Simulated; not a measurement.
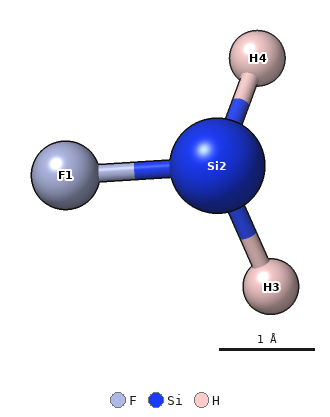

Figure 1. The starting structure (ball-and-stick view, seen at a tilt; atoms are numbered from 1 in the order of the input). Bond lengths as drawn: F–Si 1.60 Å and H–Si 1.48 Å.

**Geometry relaxation of SiH₂F**

- system: SiH₂F, multiplicity 2
- method: B3LYP/def2-SVP, UKS

Figures and captions count atoms from 1; the log counts them from 0 in places.

Output
```
The last accepted step is kept in runs//last_step.txt (removed where the run ends without a failure and the disk answers)
Functional definition: B3LYP
  name "B3LYP"
  parameter a0 = 0.2
  parameter ax = 0.72
  parameter ac = 0.81
  exchange = (1 - a0 - ax)*slater_x + ax*b88_x + a0*exact_x
  correlation = (1 - ac)*vwn_rpa_c + ac*lyp_c
419 factors; integrals over basis functions are off by at most 4.4e-4 eV
mean field evaluation 1: about -10621.1966 eV, gradient 2.1e1 eV
mean field evaluation 2: about -10618.6637 eV, gradient 3.6e1 eV
mean field evaluation 4: about -10622.6121 eV, gradient 3.1e-1 eV
mean field evaluation 8: about -10622.6155 eV, gradient 2.5e-2 eV
mean field -10622.61546756 eV, -390.3739181654 hartree, gradient 3.2e-5 eV, S^2 0.751031; 0 other end points of the search recorded, 0 dependent functions left out
the calculation of the forces begins
reference -10622.61564803 eV, -390.3739247975 hartree; 13, 12 occupied and 29, 30 virtual orbitals, 419 factors
relax step   1: F+E_penalty+E_count = -10622.61546756 eV  Δ(F+E_penalty+E_count) = +0.000e0 eV  max|allowed force component| = 1.038e0 eV/Å  Δτ_max = 0.0000 Å  (24 SCF iters, accepted)
these checks for a lower state are left out or cut short: starts, cluster_reference, orbital_swaps, neighbouring_geometries, increment
419 factors; integrals over basis functions are off by at most 4.6e-4 eV
mean field evaluation 16: about -10622.6219 eV, gradient 1.2e0 eV
mean field -10622.63099402 eV, -390.3744887523 hartree, gradient 2.9e-5 eV, S^2 0.751021; 0 other end points of the search recorded, 0 dependent functions left out
the calculation of the forces begins
reference -10622.63117585 eV, -390.3744954343 hartree; 13, 12 occupied and 29, 30 virtual orbitals, 419 factors
relax step   2: F+E_penalty+E_count = -10622.63099402 eV  Δ(F+E_penalty+E_count) = -1.553e-2 eV  max|allowed force component| = 5.312e-1 eV/Å  Δτ_max = 0.0283 Å  (24 SCF iters, accepted)
these checks for a lower state are left out or cut short: starts, cluster_reference, orbital_swaps, neighbouring_geometries, increment
419 factors; integrals over basis functions are off by at most 4.6e-4 eV
mean field -10622.63632768 eV, -390.3746847606 hartree, gradient 3.3e-5 eV, S^2 0.751030; 0 other end points of the search recorded, 0 dependent functions left out
the calculation of the forces begins
reference -10622.63650897 eV, -390.3746914229 hartree; 13, 12 occupied and 29, 30 virtual orbitals, 419 factors
relax step   3: F+E_penalty+E_count = -10622.63632768 eV  Δ(F+E_penalty+E_count) = -5.334e-3 eV  max|allowed force component| = 1.849e-1 eV/Å  Δτ_max = 0.0098 Å  (24 SCF iters, accepted)
these checks for a lower state are left out or cut short: starts, cluster_reference, orbital_swaps, neighbouring_geometries, increment
419 factors; integrals over basis functions are off by at most 4.6e-4 eV
mean field -10622.63695498 eV, -390.3747078137 hartree, gradient 1.8e-5 eV, S^2 0.751035; 0 other end points of the search recorded, 0 dependent functions left out
the calculation of the forces begins
reference -10622.63713597 eV, -390.3747144647 hartree; 13, 12 occupied and 29, 30 virtual orbitals, 419 factors
relax step   4: F+E_penalty+E_count = -10622.63695498 eV  Δ(F+E_penalty+E_count) = -6.273e-4 eV  max|allowed force component| = 1.814e-2 eV/Å  Δτ_max = 0.0042 Å  (23 SCF iters, accepted)
these checks for a lower state are left out or cut short: starts, cluster_reference, orbital_swaps, neighbouring_geometries, increment
419 factors; integrals over basis functions are off by at most 4.6e-4 eV
mean field evaluation 32: about -10622.6353 eV, gradient 2.9e-2 eV
mean field -10622.63696346 eV, -390.3747081252 hartree, gradient 1.9e-5 eV, S^2 0.751035; 0 other end points of the search recorded, 0 dependent functions left out
the calculation of the forces begins
reference -10622.63714440 eV, -390.3747147745 hartree; 13, 12 occupied and 29, 30 virtual orbitals, 419 factors
relax step   5: F+E_penalty+E_count = -10622.63696346 eV  Δ(F+E_penalty+E_count) = -8.476e-6 eV  max|allowed force component| = 1.343e-3 eV/Å  Δτ_max = 0.0006 Å  (18 SCF iters, accepted)
```

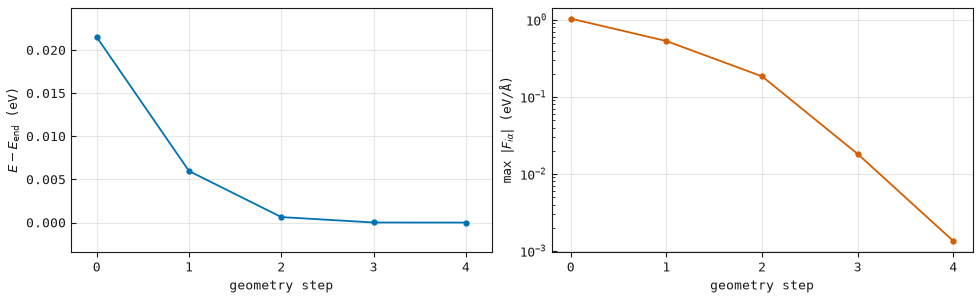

Figure 2. Progress of the relaxation, step by step (the first geometry is step 0 here and step 1 in the log).

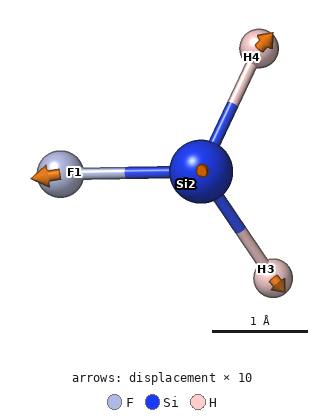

Figure 3. The starting structure with the displacements as orange arrows, magnified 10 times (ball-and-stick view, seen on its broad side). The two geometries are laid on each other by the best rigid fit. The largest move after the best rigid fit is that of F1, 0.032 Å. Largest moves by element: F 0.032 Å, H 0.024 Å, Si 0.011 Å. Distances before and after: F1–Si2 1.604 → 1.633 Å, Si2–H3 1.484 → 1.498 Å. The energy falls by 0.021 eV in 4 geometry steps. The largest force component goes from 1 to 0.0013 eV/Å. (Atoms are counted from 1 in the order of the input.)

```
419 factors; integrals over basis functions are off by at most 4.6e-4 eV
mean field -10622.63696346 eV, -390.3747081252 hartree, gradient 1.9e-5 eV, S^2 0.751035; 1 other end points of the search recorded, 0 dependent functions left out
the calculation of the forces begins
reference -10622.63714440 eV, -390.3747147745 hartree; 13, 12 occupied and 29, 30 virtual orbitals, 419 factors
Total energy: -10622.63714440 eV, -390.3747147745 hartree
Atom 0 at    -1.658568     1.657631     0.192450 Å, force     0.000814     0.000392     0.000088 eV/Å
Atom 1 at    -0.068846     1.509386     0.536348 Å, force     0.001343     0.000973     0.000471 eV/Å
Atom 2 at     0.709832     2.172101    -0.557784 Å, force    -0.000957    -0.000654    -0.001013 eV/Å
Atom 3 at     0.188982     2.177082     1.851786 Å, force    -0.001200    -0.000711     0.000454 eV/Å
Dipole moment:     0.278576    -0.038540     0.060280 e Å
```

Trajectory as extended XYZ (Å, eV, eV/Å), 5 frames, from step=1 to step=5
```
4
Properties=species:S:1:pos:R:3:forces:R:3 step=1 energy=-10622.61547
F    -1.6291    1.6674    0.2020   -1.0384   0.0229  -0.2394
Si   -0.0692    1.4984    0.5344    0.7537  -0.1242   0.1873
H     0.6940    2.1729   -0.5450    0.1816   0.0538  -0.1993
H     0.1757    2.1775    1.8314    0.1031   0.0475   0.2514
4
Properties=species:S:1:pos:R:3:forces:R:3 step=2 energy=-10622.63099
F    -1.6477    1.6553    0.1954   -0.5312   0.0792  -0.1182
Si   -0.0725    1.5231    0.5351    0.5086  -0.2115   0.1161
H     0.7082    2.1664   -0.5658    0.0092   0.0670   0.0023
H     0.1834    2.1714    1.8580    0.0133   0.0653  -0.0002
4
Properties=species:S:1:pos:R:3:forces:R:3 step=3 energy=-10622.63633
F    -1.6557    1.6565    0.1931   -0.1745   0.0296  -0.0381
Si   -0.0710    1.5134    0.5358    0.1849  -0.0587   0.0407
H     0.7099    2.1707   -0.5598   -0.0066   0.0147   0.0046
H     0.1882    2.1757    1.8536   -0.0038   0.0144  -0.0073
4
Properties=species:S:1:pos:R:3:forces:R:3 step=4 energy=-10622.63695
F    -1.6589    1.6573    0.1923   -0.0080   0.0036  -0.0015
Si   -0.0694    1.5095    0.5363    0.0181   0.0007   0.0035
H     0.7102    2.1722   -0.5575   -0.0051  -0.0022   0.0002
H     0.1895    2.1772    1.8517   -0.0050  -0.0021  -0.0022
4
Properties=species:S:1:pos:R:3:forces:R:3 step=5 energy=-10622.63696
F    -1.6586    1.6576    0.1925    0.0008   0.0004   0.0001
Si   -0.0688    1.5094    0.5363    0.0013   0.0010   0.0005
H     0.7098    2.1721   -0.5578   -0.0010  -0.0007  -0.0010
H     0.1890    2.1771    1.8518   -0.0012  -0.0007   0.0005
```

The run was set up as follows.

Input
```yaml
crystal:
  periodic: [false, false, false]
  atoms:
    - {symbol: F, position_ang: [-1.629100, 1.667400, 0.202000]}
    - {symbol: Si, position_ang: [-0.069200, 1.498400, 0.534400]}
    - {symbol: H, position_ang: [0.694000, 2.172900, -0.545000]}
    - {symbol: H, position_ang: [0.175700, 2.177500, 1.831400]}
basis:
  gaussian: {orbitals: def2-SVP}
magnetization: {spin_polarized: true, initial_magnetization: 1}
hamiltonian: {xc: {name: B3LYP}}
relax: {}
```

Launch command:
```bash
dft run molecule.yaml --threads 1 --pin off --max-ram 3480MiB --events-out events.jsonl --progress --plain --runs-dir runs
```

Summary

```tsv
quantity	value
outcome	converged
total energy	−390.374715 hartree
basis functions	42
largest force	0.002 eV/Å
⟨S²⟩	0.751
SCF solution under orbital rotations	stable
dipole moment	1.38 D
hardware	1 thread of Arm Neoverse V2, 24 GiB of memory available, shared host
wall time	5.1 s
peak memory	0.11 GiB
```
